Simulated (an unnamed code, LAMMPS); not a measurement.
# Relaxing amorphous SiO2 (96 atoms), part 4 of 4

How does amorphous SiO2 (96 atoms) relax, and what do bonds, charges and levels look like afterwards?

unnamed code; Kohn-Sham DFT, PBE, PAW (set soft_2), plane waves.

The cell: 32 Si and 64 O. The quench rate of 50 K/ps far exceeds what a furnace or splat quench reaches. The network of bonds at the start is that of the classical potential that made the cell. Only the Γ point is sampled in the main run, in a cell whose shortest periodic width is 11 Å.

So far. Step 4 (Cell and atoms relaxed): The relaxation changed the energy by -43.3 meV/atom, and atoms moved by 0.20 Å r.m.s., 0.49 Å at most. Step 7 (K-mesh 2×2×2): Forces differ from those of the single point at the relaxed geometry by 1.8 meV/Å r.m.s.; the energy by -0.31 meV/atom and the gap by -0.055 eV. It took 3.5 min and 9 cycles; the reference's time can't be set against it, since the two runs asked for unlike analyses.

## Step 8: Functional HSE06

HSE06 mixes in a quarter of exact exchange at short range, which counters self-interaction, at a higher cost.

This step: Kohn-Sham DFT, HSE06, PAW (set soft_2), plane waves (unnamed code).

Input file input.yaml:

```yaml
crystal:
  lattice:
    - [11.17454, -0.01017, -0.16735]
    - [-0.01017, 10.88021, -0.08017]
    - [-0.16735, -0.08017, 11.50792]
  atoms:
    [... the 96 atom lines of step 6 ...]
kpoints:
  mp_grid: { grid: [1, 1, 1] }
hamiltonian:
  xc: hse06
scf:
  occupations: { method: fermi_dirac, width: 0.025 }
output:
  forces: true
  stress: true
  populations: true
  dos:
    method: { smearing: { sigma: 0.08 } }
    de: 0.05
    projected: { site_lists: { O: [O], Si: [Si] } }
  eigenvalues: true
```

Run with:

```
> dft run input.yaml --threads 4 --pin off --max-ram 8192MiB --backend cpu --events-out ev --progress --plain --runs-dir out
```

Numbers of over 12 decimals in the logs are rounded to 6 here.

The log of the run:

```text
Warning: output.stress: scf.convergence.dr2_threshold = 1e-7 eV (the SCF's general default) is looser than the 1.6e-9 eV advised for a printed stress (1e-10 eV for each atom of the cell: 96, of which 16 are counted). What an SCF threshold leaves in a stress goes as its square root, and in the free energy as the threshold itself, and one threshold admits the most on a small cell: [...]
Warning: output.stress: scf.exx.energy_threshold = 1e-6 eV is looser than the 1.6e-7 eV advised for a stress under a hybrid functional (1e-8 eV for each atom of the cell: 96, of which 16 are counted). Every SCF of the exchange loop can meet its threshold on dr2 while the loop round them stops early: [...]
exact exchange: scf.exx.singularity resolves to wigner_seitz, which cuts the screened interaction at the faces of the exchange supercell's Wigner-Seitz cell, so that each pair interacts once, at the shortest of its separations (the periodic images that this leaves out come, [...]
[...]
Crystal: 96 atoms, lattice volume = 1398.770 Å³
Basis set: ecut = 420 eV, 27363 PW (Γ), exchange–correlation on 150×150×160 points (8 copies of the dense FFT grid, shifted against one another)
Bands: 352, of which v1, the nominal top of the filled ones, is band 256 counted from 1 (255 counted from 0)
Symmetry: 1 space group operations
[...]
k-points: 1
[...]
SCF iter   1: F=—  HF=-56766.566154 eV  |F-HF|=—  |Δ(HF+E_count)|=         —  Δρ=1.68e-3  dr2=4.45e-2  ethr=1.77e-3  ⟨swp⟩=15.0  Hψ=2137  notcnv=0
[...]
SCF iter   3: F=-56766.587781 eV  HF=-56766.586361 eV  |F-HF|=1.42e-3  |Δ(HF+E_count)|=   9.02e-4  Δρ=4.63e-4  dr2=1.46e-3  ethr=2.08e-6  ⟨swp⟩=6.0  Hψ=881  notcnv=0  defer=1
SCF 1 stopped early in 3 iterations: F = -56766.587781 eV  dr2 = 1.46e-3
[...]
Exchange kernel: α = 0.2500, screened, ω = 0.2079 Å⁻¹, Wigner–Seitz truncation, v(0) = 954.3388 eV·Å³, q-mesh 1×1×1, nearest image of the exchange supercell L = 10.88 Å, pair-density grid 54×54×60, without the augmentation charges, whose exchange is taken in its separable form (sized by the pseudopotential files, [...]
Frozen-core exchange: fock
SCF iter   1: F=—  HF=-56776.856125 eV  |F-HF|=—  |Δ(HF+E_count)|=         —  Δρ=6.54e-3  dr2=4.71e-1  ethr=2.85e-6  ⟨swp⟩=13.0  Hψ=1899  notcnv=0
[...]
SCF iter   5: F=—  HF=-56776.846831 eV  |F-HF|=—  |Δ(HF+E_count)|=   2.17e-3  Δρ=1.94e-4  dr2=4.41e-4  ethr=3.92e-8  ⟨swp⟩=5.0  Hψ=1130  notcnv=0
SCF iter   6: F=-56776.846659 eV  HF=-56776.846713 eV  |F-HF|=5.42e-5  |Δ(HF+E_count)|=   1.17e-4  Δρ=6.95e-5  dr2=6.95e-5  ethr=3.92e-8  ⟨swp⟩=4.0  Hψ=970  notcnv=0
SCF 2 stopped early in 6 iterations: F = -56776.846659 eV  dr2 = 6.95e-5
  Residual-converged pass: ⟨swp⟩=4.0  Hψ=941  notcnv=0  max |occ|·‖R‖ = 5.8e-6 eV (tolerance 6.7e-6 eV)  dr2=7.00e-5  dr2_onsite=2.60e-6  max |Δocc| = 0.0e0
[...]
hybrid outer 1: dexx = +1.830e-1 eV, tail = 2.94e-4 eV
[...]
Frozen-core exchange: fock
SCF iter   1: F=—  HF=-56776.844279 eV  |F-HF|=—  |Δ(HF+E_count)|=         —  Δρ=2.37e-5  dr2=3.49e-6  ethr=2.87e-7  ⟨swp⟩=17.0  Hψ=1004  notcnv=0
[...]
SCF iter   5: F=—  HF=-56776.844288 eV  |F-HF|=—  |Δ(HF+E_count)|=   2.37e-7  Δρ=1.78e-6  dr2=3.24e-8  ethr=5.07e-12  ⟨swp⟩=6.0  Hψ=1204  notcnv=0  defer=15
SCF iter   6: F=-56776.844288 eV  HF=-56776.844288 eV  |F-HF|=1.37e-9  |Δ(HF+E_count)|=   1.03e-8  Δρ=3.68e-7  dr2=1.86e-9  ethr=5.07e-12  ⟨swp⟩=6.0  Hψ=877  notcnv=0  defer=5
SCF 3 converged in 6 iterations: F = -56776.844288 eV  dr2 = 1.86e-9
[...]
hybrid outer 2: dexx = +5.875e-6 eV, tail = 3.55e-8 eV, Δε = 1.28e-3 eV (about 1.54e-5 eV left of the loop's levels), ΔF = 3.20e-3 eV/Å (tail 1.77e-4)
hybrid SCF converged: 2 outer / 12 inner (+3 warm-up), last move |dexx| = 5.88e-6 eV, tail = 3.55e-8 eV
Stability not checked: this state was not tested for a lower state beside it, because the functional holds exact exchange (a hybrid, or Hartree-Fock), whose exchange loop this test does not read (fock_operator; see scf.lower_state_search)
Free energy (F): -56776.844288 eV
Frozen-core exchange: fock
[...]
Internal energy: -56776.844288 eV  (E = F + TS)
E sigma→0 (E₀):  -56776.844288 eV
Fermi energy:    3.509998 eV
[...]
Σ components = -56776.844288   (vs F -56776.844288, Δ=-7.28e-12)
--- Forces (eV/Å), atoms counted from 1 ---
  atom   1  Si     0.03903880    -0.07593281    -0.02097646
  atom   2  Si     0.08366346     0.01875948     0.02657476
  atom   3  Si    -0.00625871     0.00364450     0.01396215
  atom   4  Si    -0.02461300    -0.04583845    -0.02495304
[...]
atom  96  O     -0.24383344     0.10361930     0.32492046
  max |Σ_I F_I| component: 3.98e-4 eV/Å
--- Stress (GPa, compression-positive) ---
       -4.677704      -0.004526      -0.033906
       -0.004527      -4.652615       0.002984
       -0.033902       0.002982      -4.749817
  P = ⅓ Tr σ = -4.6934 GPa (-46.934 kbar)
--- Band table (eV) ---
[...]
--- Löwdin populations: 96 sites ---
  site symbol       q [e]
     0     Si      2.1581
     1     Si      2.1585
     2     Si      2.1473
[...]
95      O      6.8231
  spilling = 0.013860 (of n_electrons = 512.000000)
```

Elapsed: 5.3 min, on 4 threads of Arm Neoverse V2, shared host; peak memory 4 GiB.

The program notes that the exchange threshold is loose for the stress and the SCF threshold is loose for the stress.

Geometry and reference: those of the single point at the relaxed geometry.

Forces differ from those of the single point at the relaxed geometry by 178 meV/Å r.m.s.; the pressure by -4.7 GPa and the gap by +1.8 eV. It took 5.3 min and 15 cycles; the reference's time can't be set against it, since the two runs asked for unlike analyses.

Read from the output:

| Quantity | Value |
| --- | --- |
| free energy | -56776.8443 eV |
| free energy per atom | -591.4255 eV/atom |
| SCF cycles | 15 |
| pressure | -4.693 GPa |
| r.m.s. force component | 0.1777 eV/Å |
| longest force | 0.5639 eV/Å |
| Fermi energy | 3.51 eV |
| gap (highest filled to lowest empty level) | 7.348 eV |
| spilling of the projection | 0.01386 |

Length of the force by element:

| element | coordination | atoms | mean length of the force (eV/Å) | spread | least | most |
| --- | --- | --- | --- | --- | --- | --- |
| O | all | 64 | 0.355 | 0.119 | 0.0303 | 0.564 |
| Si | all | 32 | 0.0565 | 0.0247 | 0.0155 | 0.125 |

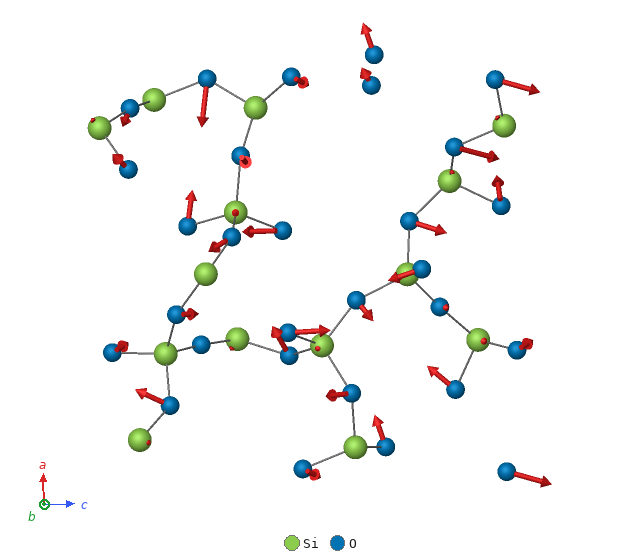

Forces as arrows; the longest in the cell is 0.564 eV/Å. Drawn is a slice 4 Å thick, seen along the normal of the ac plane. Bonds to atoms that aren't drawn are left out.

Löwdin charges by element (they lack the spilled electrons, 0.074 e an atom on average):

| element | coordination | atoms | mean charge (e) | spread | least | most |
| --- | --- | --- | --- | --- | --- | --- |
| O | all | 64 | -0.816 | 0.0082 | -0.834 | -0.801 |
| Si | all | 32 | 1.85 | 0.0103 | 1.84 | 1.87 |

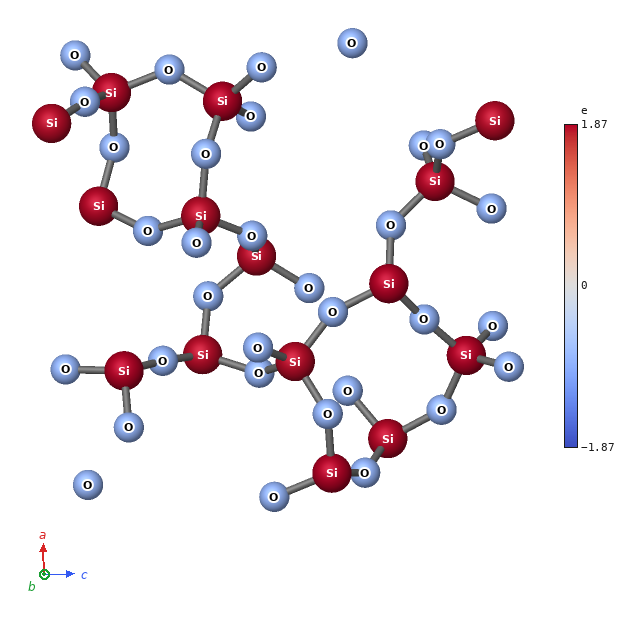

Atoms coloured by Löwdin charge. Drawn is a slice 4 Å thick, seen along the normal of the ac plane. Bonds to atoms that aren't drawn are left out.

Density of states as counts of states in windows of 1 eV (from the Fermi level), total and the larger projections:

```csv
from (eV),to (eV),total,O p,Si p
-10,-9,35.8,27.3,7.0
-9,-8,38.8,30.6,7.4
-8,-7,14.2,11.5,1.6
-7,-6,59.9,52.6,4.0
-6,-5,81.5,76.0,2.6
-5,-4,72.9,69.9,1.2
-4,-3,27.5,27.0,0.2
-3,3,0.0,0.0,0.0
3,4,2.0,0.1,0.0
4,5,0.0,0.0,0.0
```

Between -25 and -10 eV lie 181 more states.

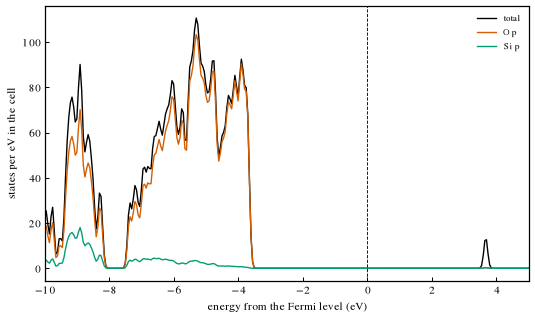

Total and projected density of states, with the broadening of the input.

The levels nearest the highest filled one (over half full), pooled over k-points and spins:

```csv
level less the highest filled one (eV),occupation
-0.104,2
-0.077,2
-0.0605,2
-0.0557,2
-0.0152,2
0,2
7.35,0
8.95,0
9.02,0
9.05,0
9.15,0
9.22,0
```

## Step 9: Functional r2SCAN (500 eV)

The meta-GGA r2SCAN uses the kinetic energy density as well as the density and its gradient. Besides, the cutoff goes from 420 to 500 eV.

This step: Kohn-Sham DFT, r2SCAN, PAW (set soft_2), plane waves (unnamed code).

input.yaml, as its differences from that of step 8:

```diff
@@ -10,3 +10,3 @@
 hamiltonian:
-  xc: hse06
+  xc: r2scan
 scf:
```

The log of the run:

```text
[...]
Crystal: 96 atoms, lattice volume = 1398.770 Å³
Basis set: ecut = 500 eV, 35523 PW (Γ), exchange–correlation on 360×320×360 points (64 copies of the dense FFT grid, shifted against one another)
Bands: 352, of which v1, the nominal top of the filled ones, is band 256 counted from 1 (255 counted from 0)
Symmetry: 1 space group operations
[...]
k-points: 1
[...]
SCF iter   1: F=—  HF=-56955.299996 eV  |F-HF|=—  |Δ(HF+E_count)|=         —  Δρ=6.96e-3  dr2=7.07e-1  dr2_τ=7.88e0  ethr=1.77e-3  ⟨swp⟩=6.0  Hψ=1690  notcnv=0  defer=55
[...]
SCF iter   8: F=—  HF=-56957.852748 eV  |F-HF|=—  |Δ(HF+E_count)|=   1.77e-6  Δρ=6.44e-6  dr2=5.63e-7  dr2_τ=3.21e-8  ethr=3.95e-10  ⟨swp⟩=2.0  Hψ=518  notcnv=0  defer=89
SCF iter   9: F=-56957.852748 eV  HF=-56957.852748 eV  |F-HF|=5.79e-8  |Δ(HF+E_count)|=   7.12e-8  Δρ=9.47e-7  dr2=1.90e-8  dr2_τ=1.15e-9  ethr=1.95e-11  ⟨swp⟩=13.0  Hψ=2164  notcnv=0
SCF 1 converged in 9 iterations: F = -56957.852748 eV  dr2 = 1.90e-8
[...]
SCF converged after 9 iterations
Free energy (F): -56957.852748 eV
[...]
Internal energy: -56957.852748 eV  (E = F + TS)
E sigma→0 (E₀):  -56957.852748 eV
Fermi energy:    3.822449 eV
[...]
Σ components = -56957.852748   (vs F -56957.852748, Δ=0.00e0)
--- Forces (eV/Å), atoms counted from 1 ---
  atom   1  Si     0.05223622    -0.03269026    -0.01405198
  atom   2  Si     0.07356537     0.03276919     0.00584403
  atom   3  Si    -0.00946640     0.01172960     0.01768813
  atom   4  Si    -0.02405689    -0.02782984    -0.02528504
[...]
atom  96  O     -0.20409123     0.07966801     0.25856753
  max |Σ_I F_I| component: 7.25e-5 eV/Å
--- Stress (GPa, compression-positive) ---
       -4.620039      -0.003531      -0.035036
       -0.003534      -4.572704      -0.000889
       -0.035033      -0.000888      -4.705278
  P = ⅓ Tr σ = -4.6327 GPa (-46.327 kbar)
--- Band table (eV) ---
[...]
--- Löwdin populations: 96 sites ---
  site symbol       q [e]
     0     Si      2.1542
     1     Si      2.1545
     2     Si      2.1428
[...]
95      O      6.8279
  spilling = 0.013647 (of n_electrons = 512.000000)
```

Elapsed: 52 s, on 4 threads; peak memory 3.7 GiB; 3.4 min of CPU time.

Geometry and reference: those of the single point at the relaxed geometry.

Forces differ from those of the single point at the relaxed geometry by 149 meV/Å r.m.s.; the pressure by -4.6 GPa and the gap by +0.68 eV. It took 52 s and 9 cycles; the reference's time can't be set against it, since the two runs asked for unlike analyses.

## Step 10: Functional PBEsol

PBEsol restores the gradient expansion of exchange for slowly varying densities and usually gives shorter bonds in solids than PBE.

This step: Kohn-Sham DFT, PBEsol, PAW (set soft_2), plane waves (unnamed code).

input.yaml, as its differences from that of step 9:

```diff
@@ -10,3 +10,3 @@
 hamiltonian:
-  xc: r2scan
+  xc: pbesol
 scf:
```

The log of the run:

```text
[...]
Crystal: 96 atoms, lattice volume = 1398.770 Å³
Basis set: ecut = 420 eV, 27363 PW (Γ), exchange–correlation on 150×150×160 points (8 copies of the dense FFT grid, shifted against one another)
Bands: 352, of which v1, the nominal top of the filled ones, is band 256 counted from 1 (255 counted from 0)
Symmetry: 1 space group operations
[...]
k-points: 1
[...]
SCF iter   1: F=—  HF=-55888.133599 eV  |F-HF|=—  |Δ(HF+E_count)|=         —  Δρ=1.13e-2  dr2=1.38e0  ethr=1.77e-3  ⟨swp⟩=6.0  Hψ=1698  notcnv=0  defer=53
[...]
SCF iter   8: F=—  HF=-55887.743347 eV  |F-HF|=—  |Δ(HF+E_count)|=   2.09e-7  Δρ=3.39e-6  dr2=1.50e-7  ethr=2.07e-10  ⟨swp⟩=2.0  Hψ=513  notcnv=0  defer=89
SCF iter   9: F=-55887.743347 eV  HF=-55887.743347 eV  |F-HF|=8.53e-9  |Δ(HF+E_count)|=   9.21e-8  Δρ=8.29e-7  dr2=1.26e-8  ethr=1.95e-11  ⟨swp⟩=15.0  Hψ=2023  notcnv=0
SCF 1 converged in 9 iterations: F = -55887.743347 eV  dr2 = 1.26e-8
[...]
SCF converged after 9 iterations
Free energy (F): -55887.743347 eV
[...]
Internal energy: -55887.743347 eV  (E = F + TS)
E sigma→0 (E₀):  -55887.743347 eV
Fermi energy:    3.826987 eV
[...]
Σ components = -55887.743347   (vs F -55887.743347, Δ=0.00e0)
--- Forces (eV/Å), atoms counted from 1 ---
  atom   1  Si    -0.01872373     0.02363045    -0.01009013
  atom   2  Si     0.01424962    -0.03159997     0.02503879
  atom   3  Si    -0.00290556     0.03157072    -0.00031107
  atom   4  Si     0.02214090     0.02173625    -0.01143284
[...]
atom  96  O     -0.05480124     0.01669416     0.06042483
  max |Σ_I F_I| component: 3.96e-5 eV/Å
--- Stress (GPa, compression-positive) ---
       -2.361676      -0.012409      -0.019335
       -0.012410      -2.349487       0.003312
       -0.019334       0.003311      -2.411111
  P = ⅓ Tr σ = -2.3741 GPa (-23.741 kbar)
--- Band table (eV) ---
[...]
--- Löwdin populations: 96 sites ---
  site symbol       q [e]
     0     Si      2.2485
     1     Si      2.2460
     2     Si      2.2350
[...]
95      O      6.7795
  spilling = 0.013878 (of n_electrons = 512.000000)
```

Wall time 20 s (4 threads); peak memory 1.6 GiB.

Geometry and reference: those of the single point at the relaxed geometry.

Forces differ from those of the single point at the relaxed geometry by 58 meV/Å r.m.s.; the pressure by -2.4 GPa and the gap by -0.050 eV.

## Step 11: What each setting buys

Each row is set against the single point at the relaxed geometry (Kohn-Sham DFT, PBE, PAW (set soft_2), plane waves; r.m.s. force component 0.00332 eV/Å). Energies are set beside the reference only for runs with its functional, potentials and electron count. Times are for 4 threads of Arm Neoverse V2, shared host. The reference's time includes grids, which some other runs skip.

```
                       run  Δ force, r.m.s. (meV/Å)  Δ energy (meV/atom)  Δ pressure (GPa)  Δ gap (eV)  cycles     time  host memory (GiB)
                 reference                        -                    -                 -           -       9     24 s                1.5
              k-mesh 2×2×2                     1.81               -0.308            0.0036     -0.0551       9  3.5 min                6.1
          functional HSE06                      178                    -             -4.70        1.83      15  5.3 min                4.0
functional r2SCAN (500 eV)                      149                    -             -4.64       0.683       9     52 s                3.7
         functional PBEsol                     57.8                    -             -2.38     -0.0498       9     20 s                1.6
```

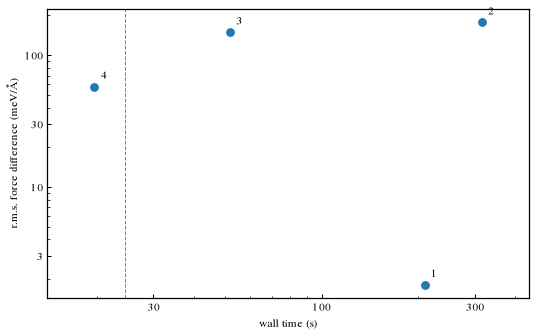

Force difference from the reference against wall time; the dashed line marks the reference's time. Points: 1 k-mesh 2×2×2; 2 functional HSE06; 3 functional r2SCAN (500 eV); 4 functional PBEsol.

## Step 12: Results

```
energy change in the relaxation                  : -43.31 meV/atom
r.m.s. displacement                              : 0.202 Å
largest displacement                             : 0.495 Å
free energy per atom                             : -591.3183 eV/atom
pressure                                         : 0.009386 GPa
r.m.s. force component                           : 0.00332 eV/Å
gap (highest filled to lowest empty level) : 5.521 eV
wall time of the 7 DFT runs                      : 13 min
```

**Reading.** Relaxation lowers the energy by 43.3 meV/atom and moves atoms by 0.20 Å r.m.s.; the r.m.s. force component goes from 0.69 to 0.0033 eV/Å. Displacements are taken in the final cell, so they leave out its strain. By the final cutoffs no bond was broken or made. The cell shrank by 3.6 % in volume. From the first step to the last the energy fell by 4.158 eV, across changes of basis, and the largest move was 0.49 Å (O52). The O-Si bonds go from 1.619 Å (spread 0.021) to 1.631 Å (spread 0.012). Counting bonds as in the table, all O atoms have 2 and all Si atoms have 4 bonded neighbours. 100 % of the oxygens bridge two formers (Si) and 0 % are non-bridging. Between filled and empty levels lie 5.52 eV (at Γ alone); a semilocal functional tends to put such gaps too low. In a disordered cell it changes from sample to sample, and tail or defect levels can set it.

Among the changes of functional, dispersion, potentials or spin set against this reference, functional HSE06 moves the forces most, by 178 meV/Å r.m.s. The gap changes by +1.83 eV with HSE06.

What to keep in mind: The starting topology of bonds comes from the classical model; DFT moved the atoms only locally, and no bond changed.

Against the measurements quoted at the start:

```
              quantity   measured   this cell  difference                 method of the measurement
               density  2.2 g/cm³  2.28 g/cm³      +3.8 %                    tabulated bulk density
 nearest Si–O distance     1.61 Å      1.63 Å      +1.3 %         high-energy XRD, PDF Gaussian fit
nearest Si–Si distance     3.08 Å      3.08 Å      +0.0 %     diffraction, Gaussian radial peak fit
  nearest O–O distance     2.63 Å      2.66 Å      +1.1 %     diffraction, Gaussian radial peak fit
  number of O about Si          4           4      +0.0 %         high-energy XRD, PDF Gaussian fit
         Si–O–Si angle    148.3 °       144 °      -2.8 %  x-ray and neutron diffraction, model fit
```

The cell differs from the measured distances by up to 1.3 %, neighbour counts by up to 0.0 %, angles by up to 2.8 % and density by up to 3.8 %. Distances of this cell are positions of the first main peak of g(r), or bond means where the peak is narrow; means over all bonds within a cutoff lie farther out for broad shells. The network comes from the model that made the cell; DFT moved the atoms only locally, and no bond changed. Our coordination numbers hang on a cutoff, and experiments count neighbours in their own ways.

[Logs are printed without paths, hosts, clocks, repeated set-up lines and the standing remarks that a program may print on its own settings, such as how far it seeks lower states.]

[Hosts, paths, dates, database ids (printed as entryN), source tags and the programs' standing remarks are cut or masked in the printed files.]
